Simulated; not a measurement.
## Geometry relaxation, with input and output: BAsF$_{2}$ (part 1 of 3)

- system: BAsF$_{2}$ (slab, 8 atoms in the cell)
- method: DFT PBE+D3(BJ), scalar-relativistic, plane waves, PAW, no spin polarisation

The input holds or restrains some coordinates. Forces given for the steps count only the free coordinates. Figures and captions count atoms from 1; the log counts them from 0 in places.

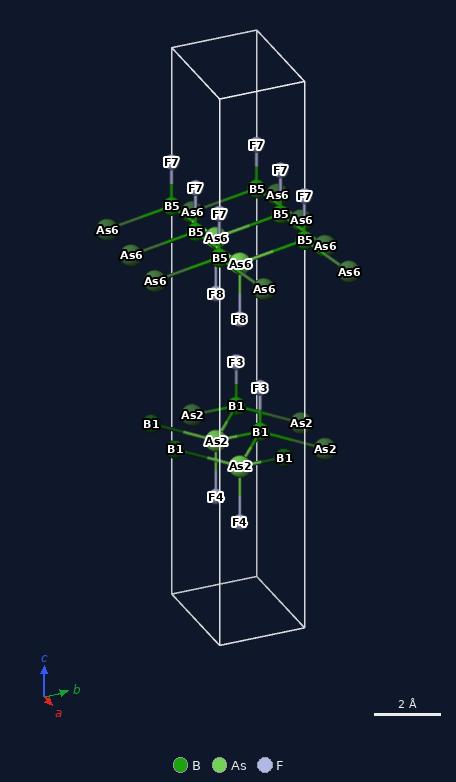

The structure as given in the input (ball-and-stick view of the 2 × 1 repeat of the cell, with the vacuum cut short, seen slightly off an axis; neighbours outside the cell are drawn fainter; atoms are numbered from 1 in the order of the input). An atom can appear more than once, as a periodic image.

**Summary**

```tsv
quantity	value
outcome	converged under the restraints of the input
electrons treated	64
free energy	−13258.3520 eV
work function, top face	5.77 eV
work function, bottom face	6.88 eV
Fermi energy	−1.172 eV
gap on the k-point mesh	0.44 eV
final volume	264.43 Å³
work function (upper face)	5.77 eV
largest force (length of the vector) at the end, held atoms and coordinates included	0.001 eV/Å
hardware	1 thread of Arm Neoverse N1, 98 GiB of memory available, shared host
wall time	3.2 min
peak memory	0.47 GiB
```

**Notes**

The program warns: the exchange-correlation potential is rough where the density is thin.

**Input**
```yaml
crystal:
  lattice:
    - [3.4926200869, 0.0, 0.0]
    - [-1.7463100434, 3.024697721, 0.0]
    - [0.0, 0.0, 25.0305569536]
  atoms:
    - { symbol: B, position: [0.3333333333, 0.6666666667, 0.2749847888] }
    - { symbol: As, position: [0.6666666667, 0.3333333333, 0.2496835645] }
    - { symbol: F, position: [0.3333333333, 0.6666666667, 0.3301466496] }
    - { symbol: F, position: [0.6666666667, 0.3333333333, 0.1797802585] }
    - { symbol: B, position: [1.0, 1.0, 0.5291387654] }
    - { symbol: As, position: [0.6666666667, 1.3333333333, 0.5038043656] }
    - { symbol: F, position: [1.0, 1.0, 0.5843213813] }
    - { symbol: F, position: [0.6666666667, 1.3333333333, 0.4339341877] }
basis:
  ecutwfc: 420
kpoints:
  mp_grid: { grid: [9, 9, 1] }
hamiltonian:
  xc: pbe
  dispersion: d3bj
scf:
  occupations: { method: gaussian, width: 0.05 }
output:
  forces: true
  eigenvalues: true
  write_density: true
  write_potential: true
  elf: true
  volumetric_format: npy
relax:
  adjacent_minimum: "off"
  f_tol: 0.003
  max_steps: 20
  constraints: [{ site: 3 }, { sites: [0, 1, 2, 4, 5, 6, 7], fix: xy }]
efield:
  axis: 3
  dipole_correction: true
  ramp_width: 0.04
```

Command:
```bash
dft run input.yaml --threads 1 --pin off --max-ram 3072MiB --backend cpu --events-out ev --progress --plain --runs-dir out
```

**Output**
```
Engine: dft, aarch64-unknown-linux-gnu
Pseudopotentials: kind: paw
Pseudopotential: B, paw, valence charge 3, recommended cutoff 420 eV (normal), B.paw
Pseudopotential: As, paw, valence charge 15, recommended cutoff 420 eV (normal), As.paw
Pseudopotential: F, paw, valence charge 7, recommended cutoff 420 eV (normal), F.paw
Functional definition: PBE
  parameter kappa = 0.804
  parameter beta = 0.06672455060314922
  exchange = pbe_x(kappa = kappa, mu = beta*pi^2/3)
  correlation = pbe_c(beta = beta)
Crystal: 8 atoms, lattice volume = 264.426 Å³
Basis set: ecut = 420 eV, 5153 PW (Γ), exchange–correlation on 48×48×360 points (8 copies of the dense FFT grid, shifted against one another)
Bands: 40, of which v1, the nominal top of the filled ones, is band 32 counted from 1 (31 counted from 0)
Symmetry: 6 space group operations
Space group: P3m1 (ITA 156), of the structure as read, at distance tolerance 6.4e-5 Å
k-points: 12 of 81 (time reversal used)
Non-local potential: B, projectors of the file, l = 0: 2, l = 1: 2, l = 2: 1
Non-local potential: As, projectors of the file, l = 0: 2, l = 1: 2, l = 2: 3, l = 3: 1
Non-local potential: F, projectors of the file, l = 0: 2, l = 1: 2, l = 2: 1
PAW form: soft (Blöchl's): semilocal exchange-correlation on the pseudo side does not see the compensation charge
PAW one-centre angular grid: B, 110 points (default); XC on 64 Gauss nodes
PAW one-centre angular grid: As, 590 points (default); XC on 64 Gauss nodes
PAW one-centre angular grid: F, 110 points (default); XC on 64 Gauss nodes
Initial density: superposition of atomic densities (neutral atoms: chi_scale 0, normalization atom), corrected by the library's trained network
Initial wavefunctions: pseudopotential atomic-orbital guess
Functional: x = pbe(κ = 0.804, μ = 0.2195149727645171), c = pbe(β = 0.06672455060314922)
SCF iter   1: F=—  HF=-13258.370745 eV  |F-HF|=—  |Δ(HF+E_count)|=         —  Δρ=5.19e-3  dr2=1.06e-1  ethr=1.77e-3  p=0.057 e·Å  D=3.87e-2 V/Å  ΔV_dip=-0.97 eV  dr2_dipole=4.93e-3  V_vac-E_F(+/−)=5.47/6.44 eV  ⟨swp⟩=6.8  Hψ=2133  notcnv=0  defer=10
efield: sawtooth ramp at fractional position 0.8621 (placed from the atoms, in the widest stretch of the axis that holds none; the zero of the levels goes with the place), width 0.0400; the density the first Hamiltonian is built on has a dipole p = 0.057 e·Å; the dipole correction subtracts the counter field D = 3.87e-2 V/Å, which shifts the + side's vacuum level by -0.97 eV against the − side's; the planar-averaged density in the ramp window peaks in size at 3.9e-5 e/Å³
preconditioner: auto → Resta (q_TF=auto, 2.154 Å⁻¹)  ε∞=2.5  [insulator: Δε(μ)=0.682 eV  Ē_g=11.162 eV  σ=0.050 eV  W_gap=1.00  n_scr=46 (ndim 8)  ℏωp=13.7 eV  f_vac=0.576  D(μ)=0.00/eV (n_scr^D=0)  ε∞_Penn≈2.5  vacuum switching on, ρ_ref=9.0e-3 e/Å³]
SCF iter   2: F=—  HF=-13258.347176 eV  |F-HF|=—  |Δ(HF+E_count)|=   2.36e-2  Δρ=2.93e-3  dr2=1.71e-2  ethr=1.66e-4  p=0.038 e·Å  D=2.59e-2 V/Å  ΔV_dip=-0.65 eV  dr2_dipole=1.58e-3  V_vac-E_F(+/−)=5.78/6.43 eV  ⟨swp⟩=3.0  Hψ=924  notcnv=0  defer=41
SCF iter   3: F=—  HF=-13258.343989 eV  |F-HF|=—  |Δ(HF+E_count)|=   3.19e-3  Δρ=1.03e-3  dr2=4.74e-3  ethr=2.67e-5  p=0.054 e·Å  D=3.67e-2 V/Å  ΔV_dip=-0.92 eV  dr2_dipole=1.57e-5  V_vac-E_F(+/−)=5.73/6.65 eV  ⟨swp⟩=2.0  Hψ=752  notcnv=0  defer=41
SCF iter   4: F=—  HF=-13258.343733 eV  |F-HF|=—  |Δ(HF+E_count)|=   2.56e-4  Δρ=6.43e-4  dr2=1.61e-3  ethr=7.40e-6  p=0.058 e·Å  D=3.94e-2 V/Å  ΔV_dip=-0.99 eV  dr2_dipole=2.12e-5  V_vac-E_F(+/−)=5.76/6.74 eV  ⟨swp⟩=2.0  Hψ=708  notcnv=0  defer=39
SCF iter   5: F=—  HF=-13258.343645 eV  |F-HF|=—  |Δ(HF+E_count)|=   8.87e-5  Δρ=1.45e-4  dr2=1.27e-4  ethr=2.52e-6  p=0.062 e·Å  D=4.22e-2 V/Å  ΔV_dip=-1.06 eV  dr2_dipole=1.01e-6  V_vac-E_F(+/−)=5.77/6.83 eV  ⟨swp⟩=2.0  Hψ=619  notcnv=0  defer=39
SCF iter   6: F=—  HF=-13258.343681 eV  |F-HF|=—  |Δ(HF+E_count)|=   3.64e-5  Δρ=5.12e-5  dr2=7.58e-6  ethr=1.98e-7  p=0.064 e·Å  D=4.35e-2 V/Å  ΔV_dip=-1.09 eV  dr2_dipole=2.01e-7  V_vac-E_F(+/−)=5.77/6.86 eV  ⟨swp⟩=2.1  Hψ=682  notcnv=0  defer=39
SCF iter   7: F=—  HF=-13258.343682 eV  |F-HF|=—  |Δ(HF+E_count)|=   1.14e-6  Δρ=1.94e-5  dr2=7.85e-7  ethr=1.18e-8  p=0.064 e·Å  D=4.39e-2 V/Å  ΔV_dip=-1.10 eV  dr2_dipole=5.94e-8  V_vac-E_F(+/−)=5.77/6.87 eV  ⟨swp⟩=2.9  Hψ=889  notcnv=0  defer=39
iter 8 did not close the SCF: its close was put off until two iterations running show no level that it waits for move by more than its bar (scf_convergence_deferred on its scf_iter line)
SCF iter   8: F=-13258.343683 eV  HF=-13258.343683 eV  |F-HF|=8.56e-8  |Δ(HF+E_count)|=   1.00e-6  Δρ=7.86e-6  dr2=1.58e-7  ethr=3.52e-10  p=0.064 e·Å  D=4.40e-2 V/Å  ΔV_dip=-1.10 eV  dr2_dipole=4.59e-11  V_vac-E_F(+/−)=5.77/6.87 eV  ⟨swp⟩=19.0  Hψ=3984  notcnv=0
iter 9 did not close the SCF: its close was put off until two iterations running show no level that it waits for move by more than its bar (scf_convergence_deferred on its scf_iter line)
SCF iter   9: F=-13258.343683 eV  HF=-13258.343683 eV  |F-HF|=9.26e-9  |Δ(HF+E_count)|=  5.42e-10  Δρ=3.63e-6  dr2=3.41e-8  ethr=2.46e-10  p=0.064 e·Å  D=4.40e-2 V/Å  ΔV_dip=-1.10 eV  dr2_dipole=7.93e-10  V_vac-E_F(+/−)=5.77/6.87 eV  ⟨swp⟩=9.0  Hψ=3323  notcnv=0
SCF iter  10: F=-13258.343683 eV  HF=-13258.343683 eV  |F-HF|=3.33e-9  |Δ(HF+E_count)|=   7.69e-9  Δρ=9.15e-7  dr2=2.46e-9  ethr=5.33e-11  p=0.064 e·Å  D=4.40e-2 V/Å  ΔV_dip=-1.10 eV  dr2_dipole=1.30e-10  V_vac-E_F(+/−)=5.77/6.87 eV  ⟨swp⟩=7.7  Hψ=2960  notcnv=0
SCF 1 converged in 10 iterations: F = -13258.343683 eV  dr2 = 2.46e-9
  greatest PAW one-centre occupation: 0.999 electrons in one spin orbital (limit 2), on the As atom at site 5 (counted from 0), in its partial waves of l = 2
relax step   1: F+E_penalty+E_count = -13258.34368306 eV  Δ(F+E_penalty+E_count) = +0.000e0 eV  max|allowed force component| = 3.124e-2 eV/Å  Δτ_max = 0.0000 Å  (10 SCF iters, dr2 threshold 2.25e-7 eV, accepted)
Initial density: handed on by an earlier stage of this run
Initial wavefunctions: those handed on with the density
iter 1 solved again at ethr=1.86e-4 eV; its pass at ethr=3.10e-3 eV (dr2=1.19e-1 eV) is discarded
SCF iter   1: F=—  HF=-13258.358187 eV  |F-HF|=—  |Δ(HF+E_count)|=         —  Δρ=1.42e-2  dr2=1.19e-1  ethr=1.86e-4  p=0.064 e·Å  D=4.40e-2 V/Å  ΔV_dip=-1.10 eV  dr2_dipole=6.63e-6  V_vac-E_F(+/−)=5.75/6.85 eV  ⟨swp⟩=1.3  Hψ=1920  notcnv=0  defer=30
efield: sawtooth ramp at fractional position 0.8621 (handed on by an earlier solve), width 0.0400; the density the first Hamiltonian is built on has a dipole p = 0.064 e·Å; the dipole correction subtracts the counter field D = 4.40e-2 V/Å, which shifts the + side's vacuum level by -1.10 eV against the − side's; the planar-averaged density in the ramp window peaks in size at 4.5e-6 e/Å³
preconditioner: auto → Resta (q_TF=auto, 2.154 Å⁻¹)  ε∞=2.5  [insulator: Δε(μ)=0.474 eV  Ē_g=11.077 eV  σ=0.050 eV  W_gap=1.00  n_scr=46 (ndim 8)  ℏωp=13.7 eV  f_vac=0.577  D(μ)=0.00/eV (n_scr^D=0)  ε∞_Penn≈2.5  vacuum switching on, ρ_ref=8.9e-3 e/Å³]
SCF iter   2: F=—  HF=-13258.345248 eV  |F-HF|=—  |Δ(HF+E_count)|=   1.29e-2  Δρ=6.63e-3  dr2=2.76e-2  ethr=1.86e-4  p=0.066 e·Å  D=4.49e-2 V/Å  ΔV_dip=-1.12 eV  dr2_dipole=5.20e-5  V_vac-E_F(+/−)=5.74/6.86 eV  ⟨swp⟩=2.7  Hψ=718  notcnv=0  defer=30
SCF iter   3: F=—  HF=-13258.349271 eV  |F-HF|=—  |Δ(HF+E_count)|=   4.02e-3  Δρ=2.34e-3  dr2=1.17e-2  ethr=4.32e-5  p=0.072 e·Å  D=4.90e-2 V/Å  ΔV_dip=-1.23 eV  dr2_dipole=8.43e-4  V_vac-E_F(+/−)=5.67/6.90 eV  ⟨swp⟩=2.2  Hψ=726  notcnv=0  defer=30
SCF iter   4: F=—  HF=-13258.346971 eV  |F-HF|=—  |Δ(HF+E_count)|=   2.30e-3  Δρ=6.15e-4  dr2=5.04e-4  ethr=1.82e-5  p=0.064 e·Å  D=4.40e-2 V/Å  ΔV_dip=-1.10 eV  dr2_dipole=7.50e-7  V_vac-E_F(+/−)=5.76/6.86 eV  ⟨swp⟩=2.1  Hψ=858  notcnv=0  defer=30
SCF iter   5: F=—  HF=-13258.347035 eV  |F-HF|=—  |Δ(HF+E_count)|=   6.35e-5  Δρ=1.58e-4  dr2=4.19e-5  ethr=7.87e-7  p=0.064 e·Å  D=4.37e-2 V/Å  ΔV_dip=-1.09 eV  dr2_dipole=5.37e-8  V_vac-E_F(+/−)=5.77/6.86 eV  ⟨swp⟩=2.0  Hψ=668  notcnv=0  defer=30
SCF iter   6: F=—  HF=-13258.347118 eV  |F-HF|=—  |Δ(HF+E_count)|=   8.31e-5  Δρ=5.88e-5  dr2=5.01e-6  ethr=6.55e-8  p=0.064 e·Å  D=4.36e-2 V/Å  ΔV_dip=-1.09 eV  dr2_dipole=1.01e-8  V_vac-E_F(+/−)=5.77/6.86 eV  ⟨swp⟩=2.0  Hψ=692  notcnv=0  defer=30
SCF iter   7: F=—  HF=-13258.347120 eV  |F-HF|=—  |Δ(HF+E_count)|=   2.13e-6  Δρ=1.61e-5  dr2=4.70e-7  ethr=7.83e-9  p=0.064 e·Å  D=4.36e-2 V/Å  ΔV_dip=-1.09 eV  dr2_dipole=3.56e-9  V_vac-E_F(+/−)=5.77/6.86 eV  ⟨swp⟩=2.0  Hψ=692  notcnv=0  defer=30
SCF iter   8: F=-13258.347120 eV  HF=-13258.347120 eV  |F-HF|=2.19e-8  |Δ(HF+E_count)|=   4.00e-7  Δρ=3.97e-6  dr2=3.11e-8  ethr=9.53e-11  p=0.064 e·Å  D=4.37e-2 V/Å  ΔV_dip=-1.09 eV  dr2_dipole=1.46e-10  V_vac-E_F(+/−)=5.77/6.86 eV  ⟨swp⟩=16.9  Hψ=4075  notcnv=0
SCF 2 converged in 8 iterations: F = -13258.347120 eV  dr2 = 3.11e-8
relax step   2: F+E_penalty+E_count = -13258.34712032 eV  Δ(F+E_penalty+E_count) = -3.437e-3 eV  max|allowed force component| = 3.038e-2 eV/Å  Δτ_max = 0.0965 Å  (8 SCF iters, dr2 threshold 6.10e-8 eV, accepted)
iter 1 solved again at ethr=7.15e-4 eV; its pass at ethr=3.10e-3 eV (dr2=4.58e-1 eV) is discarded
SCF iter   1: F=—  HF=-13258.403073 eV  |F-HF|=—  |Δ(HF+E_count)|=         —  Δρ=2.67e-2  dr2=4.59e-1  ethr=7.15e-4  p=0.064 e·Å  D=4.37e-2 V/Å  ΔV_dip=-1.09 eV  dr2_dipole=1.27e-4  V_vac-E_F(+/−)=5.76/6.85 eV  ⟨swp⟩=1.1  Hψ=1986  notcnv=0  defer=22
efield: sawtooth ramp at fractional position 0.8621 (handed on by an earlier solve), width 0.0400; the density the first Hamiltonian is built on has a dipole p = 0.064 e·Å; the dipole correction subtracts the counter field D = 4.37e-2 V/Å, which shifts the + side's vacuum level by -1.09 eV against the − side's; the planar-averaged density in the ramp window peaks in size at 5.4e-6 e/Å³
preconditioner: auto → Resta (q_TF=auto, 2.154 Å⁻¹)  ε∞=2.5  [insulator: Δε(μ)=0.499 eV  Ē_g=11.091 eV  σ=0.050 eV  W_gap=1.00  n_scr=46 (ndim 8)  ℏωp=13.7 eV  f_vac=0.577  D(μ)=0.00/eV (n_scr^D=0)  ε∞_Penn≈2.5  vacuum switching on, ρ_ref=8.9e-3 e/Å³]
SCF iter   2: F=—  HF=-13258.347409 eV  |F-HF|=—  |Δ(HF+E_count)|=   5.57e-2  Δρ=1.25e-2  dr2=1.06e-1  ethr=7.15e-4  p=0.069 e·Å  D=4.70e-2 V/Å  ΔV_dip=-1.18 eV  dr2_dipole=8.47e-5  V_vac-E_F(+/−)=5.72/6.89 eV  ⟨swp⟩=2.7  Hψ=699  notcnv=0  defer=22
SCF iter   3: F=—  HF=-13258.356866 eV  |F-HF|=—  |Δ(HF+E_count)|=   9.46e-3  Δρ=3.72e-3  dr2=2.71e-2  ethr=1.65e-4  p=0.076 e·Å  D=5.21e-2 V/Å  ΔV_dip=-1.30 eV  dr2_dipole=1.60e-3  V_vac-E_F(+/−)=5.62/6.92 eV  ⟨swp⟩=2.8  Hψ=814  notcnv=0  defer=26
SCF iter   4: F=—  HF=-13258.351519 eV  |F-HF|=—  |Δ(HF+E_count)|=   5.35e-3  Δρ=1.12e-3  dr2=2.01e-3  ethr=4.24e-5  p=0.065 e·Å  D=4.46e-2 V/Å  ΔV_dip=-1.12 eV  dr2_dipole=2.18e-5  V_vac-E_F(+/−)=5.77/6.88 eV  ⟨swp⟩=2.9  Hψ=873  notcnv=0  defer=31
SCF iter   5: F=—  HF=-13258.351658 eV  |F-HF|=—  |Δ(HF+E_count)|=   1.39e-4  Δρ=4.51e-4  dr2=3.51e-4  ethr=3.14e-6  p=0.066 e·Å  D=4.49e-2 V/Å  ΔV_dip=-1.12 eV  dr2_dipole=3.86e-6  V_vac-E_F(+/−)=5.76/6.89 eV  ⟨swp⟩=2.6  Hψ=709  notcnv=0  defer=31
SCF iter   6: F=—  HF=-13258.351608 eV  |F-HF|=—  |Δ(HF+E_count)|=   5.01e-5  Δρ=1.14e-4  dr2=1.74e-5  ethr=5.48e-7  p=0.065 e·Å  D=4.45e-2 V/Å  ΔV_dip=-1.11 eV  dr2_dipole=1.05e-7  V_vac-E_F(+/−)=5.77/6.89 eV  ⟨swp⟩=2.2  Hψ=692  notcnv=0  defer=31
SCF iter   7: F=—  HF=-13258.351651 eV  |F-HF|=—  |Δ(HF+E_count)|=   4.25e-5  Δρ=3.31e-5  dr2=2.11e-6  ethr=2.72e-8  p=0.065 e·Å  D=4.46e-2 V/Å  ΔV_dip=-1.12 eV  dr2_dipole=1.39e-8  V_vac-E_F(+/−)=5.77/6.89 eV  ⟨swp⟩=2.6  Hψ=822  notcnv=0  defer=31
SCF iter   8: F=—  HF=-13258.351652 eV  |F-HF|=—  |Δ(HF+E_count)|=   1.02e-6  Δρ=9.32e-6  dr2=1.43e-7  ethr=3.29e-9  p=0.065 e·Å  D=4.47e-2 V/Å  ΔV_dip=-1.12 eV  dr2_dipole=1.37e-9  V_vac-E_F(+/−)=5.77/6.89 eV  ⟨swp⟩=2.0  Hψ=811  notcnv=0  defer=31
SCF iter   9: F=-13258.351652 eV  HF=-13258.351652 eV  |F-HF|=2.03e-9  |Δ(HF+E_count)|=   1.31e-7  Δρ=2.18e-6  dr2=1.06e-8  ethr=9.02e-11  p=0.065 e·Å  D=4.47e-2 V/Å  ΔV_dip=-1.12 eV  dr2_dipole=2.83e-11  V_vac-E_F(+/−)=5.77/6.89 eV  ⟨swp⟩=16.2  Hψ=3658  notcnv=0
SCF 3 converged in 9 iterations: F = -13258.351652 eV  dr2 = 1.06e-8
relax step   3: F+E_penalty+E_count = -13258.35165185 eV  Δ(F+E_penalty+E_count) = -4.532e-3 eV  max|allowed force component| = 2.979e-2 eV/Å  Δτ_max = 0.1984 Å  (9 SCF iters, dr2 threshold 5.77e-8 eV, accepted)
```
